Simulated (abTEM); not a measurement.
# Electron beams through CaGa₂ along [100]

CaGa₂ in the hexagonal space group P6/mmm, a = 4.467 Å and c = 3.872 Å. A parallel beam of 200 keV electrons enters along [100]; the intensities behind ever thicker crystals come from a multislice simulation (abTEM), averaged over 3 snapshots of vibrating atoms. Each diffracted beam stands for itself alone; its equivalents by symmetry are as strong.

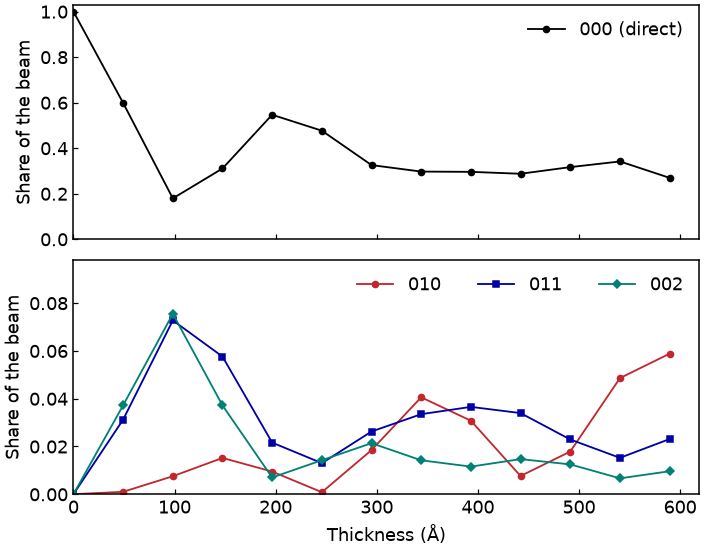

The direct beam falls to 18 % near 98 Å and is back at 55 % near 196 Å. Electrons scatter so strongly that those in the diffracted beams are scattered back again; in thick crystals intensity swings to and fro between the beams. The strongest diffracted beam, 002, reaches 7.5 % at 98 Å. The potential includes the change by bonding. With free atoms instead, the largest difference among the thicknesses shown is on 000 at 344 Å: 30.1 instead of 29.7 %. The points lie 49 Å apart, so quicker swings would not show. Whether CaGa₂ takes this structure at room conditions isn't tested here.

The run (abTEM, diffraction pattern, CaGa2) took 76 s on 1 thread of Arm Neoverse V1, shared host.
